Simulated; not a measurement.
# C on the Se site in CdSe: how the atoms around it move

C on the Se site in CdSe, a crystal with space group P6₃mc: charge state −2, in a supercell of 72 atoms whose total spin moment was set to 2 μB. The atoms were relaxed with PBE.

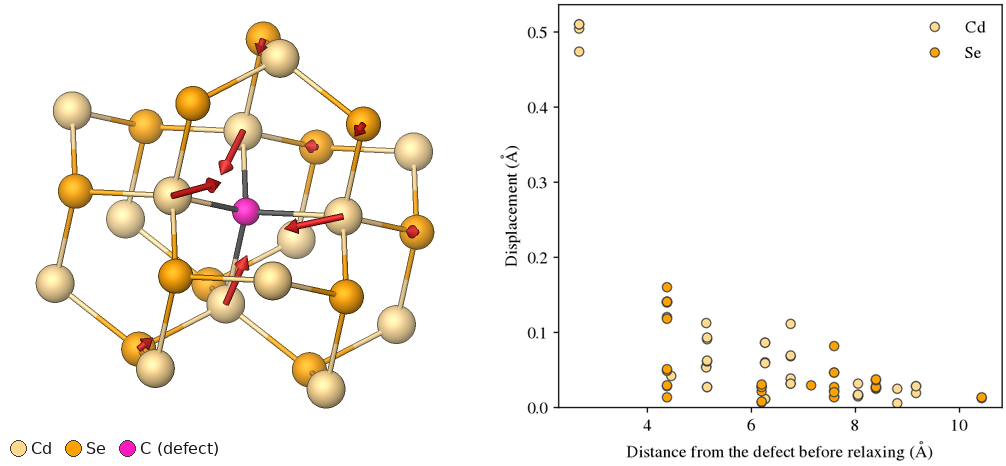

Left: the surroundings of the defect before relaxing, with arrows 3 times as long as the displacements. Right: how far each other atom moves.

The nearest neighbours of the C atom are four Cd. Their distance from it shrinks from 2.68 to 2.23 Å on average. The largest displacement of another atom is 0.51 Å; beyond 6.6 Å, half the shortest distance between a defect and its periodic image, no atom moves by more than 0.12 Å.

The run (relaxation of atoms, PBE, spin-polarised, Cd36CSe35, 72 atoms, charge -2, k-mesh 1×1×1, cutoff 420 eV) took 19 min on 4 threads of Arm Neoverse V2, shared host.
